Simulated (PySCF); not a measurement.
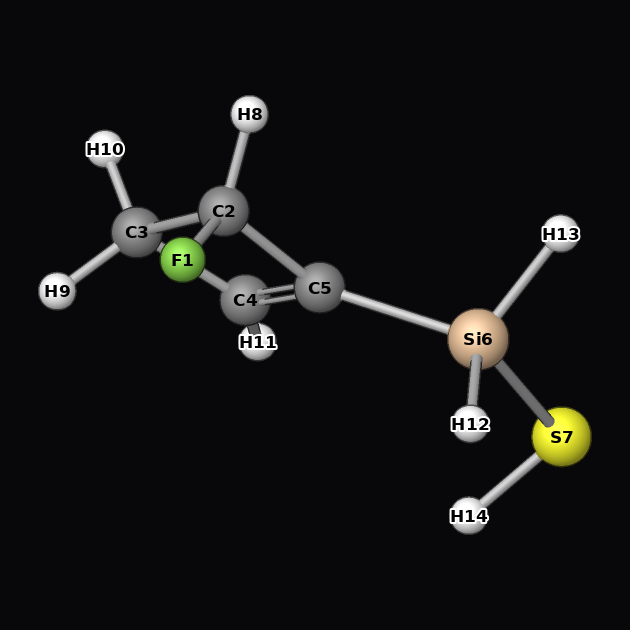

The questions are on isotropic NMR shieldings of the H atoms. The geometry was computed by an optimisation with GFN2-xTB. No frequency run is at hand to confirm it as a minimum. Level of theory: GIAO PBE0/pcSseg-1 NMR shielding, non-relativistic, gas phase (PySCF 2.14.0).

Give the isotropic NMR shieldings of the H atoms atom by atom.

```csv
atom,σ (ppm)
H8,26.30
H9,28.80
H10,28.67
H11,24.43
H12,26.47
H13,26.83
H14,31.76
```

The geometry is semi-empirical. Around Si such bond lengths and angles can be off by a tenth of an ångström or more and by several degrees, and values that hang on the shape move with them.

The PBE0/pcSseg-1 NMR shielding run behind this (14 atoms in its input) needed 40 s on one thread of Arm Neoverse N1, with a peak memory of 0.75 GiB. The host was shared with other jobs.
